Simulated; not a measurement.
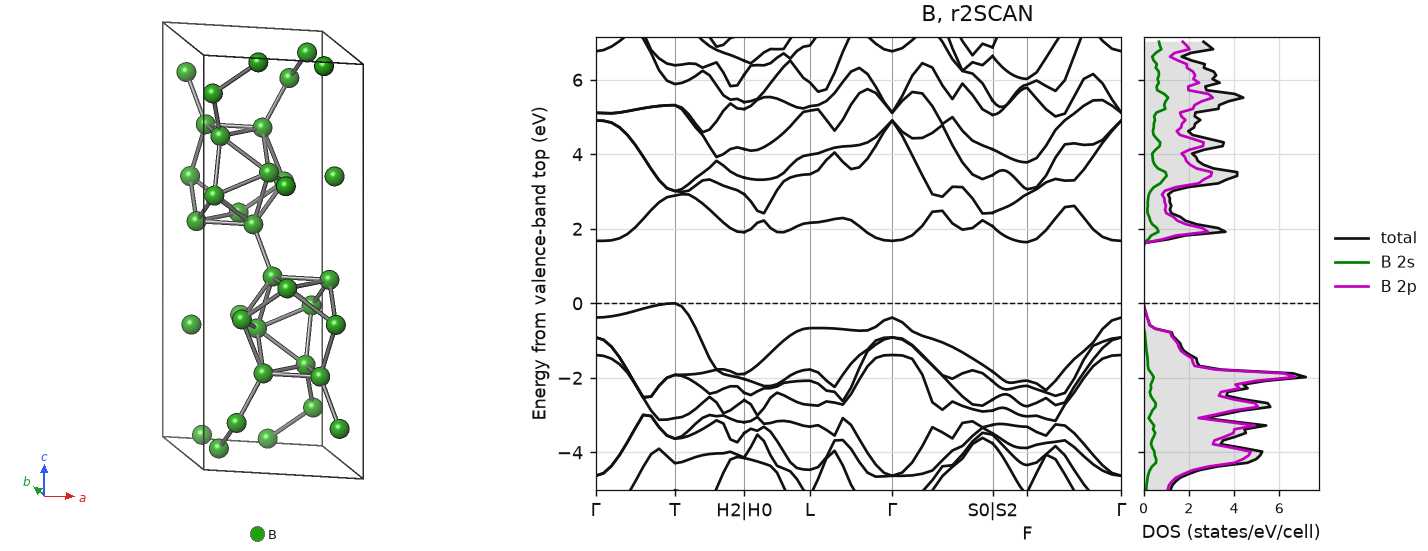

Band structure and density of states, beside the structure. Energies are counted from the top of the valence band. The partial curves are projected on Löwdin-orthogonalised atomic shells.

System: B, space group R-3m, 12 atoms in the cell, alpha type.

```yaml
crystal:
  lattice:
    - [2.44943, 1.41418, 4.17139]
    - [-2.44943, 1.41418, 4.17139]
    - [0.00000, -2.82836, 4.17139]
  atoms:
    - { symbol: B, position: [0.00986, 0.65445, 0.00986] }
    - { symbol: B, position: [0.00986, 0.00986, 0.65445] }
    - { symbol: B, position: [0.65445, 0.00986, 0.00986] }
    - { symbol: B, position: [0.99014, 0.34555, 0.99014] }
    - { symbol: B, position: [0.99014, 0.99014, 0.34555] }
    - { symbol: B, position: [0.34555, 0.99014, 0.99014] }
    - { symbol: B, position: [0.22048, 0.63178, 0.22048] }
    - { symbol: B, position: [0.22048, 0.22048, 0.63178] }
    - { symbol: B, position: [0.63178, 0.22048, 0.22048] }
    - { symbol: B, position: [0.77952, 0.36822, 0.77952] }
    - { symbol: B, position: [0.77952, 0.77952, 0.36822] }
    - { symbol: B, position: [0.36822, 0.77952, 0.77952] }
```

Computed with an electronic-structure code: DFT r2SCAN, scalar-relativistic, plane waves, PAW, no spin polarisation, 8×8×8 k mesh, 600 eV cutoff, Gaussian smearing of 0.05 eV.

**What does the band structure say about the gap?**

A semiconductor. The gap along this path is 1.64 eV and indirect, from the valence-band top at T to the conduction-band bottom at F; the smallest direct gap is 2.04 eV, between Γ and T.

**What is the character of the states on either side of the gap?**

By projected weight, the top eV of the valence band is B 2p almost alone; the bottom eV of the conduction band is B 2p (80 %) and B 2s (20 %).

**What are the direct gaps at Γ, T and L?**

The direct gaps are 2.06 eV at Γ, 2.89 eV at T and 2.83 eV at L.

**How many bands meet at the valence-band top?**

The top valence level at T is a single band, not degenerate (spin aside).

**How much do the top valence band and the lowest conduction band disperse along the path?**

The top valence band spans 2.3 eV and the lowest conduction band 1.3 eV.

A run of the r2SCAN single point behind this (12 atoms in its input) took 22 s on 8 threads (processor not recorded). The program was a development build.
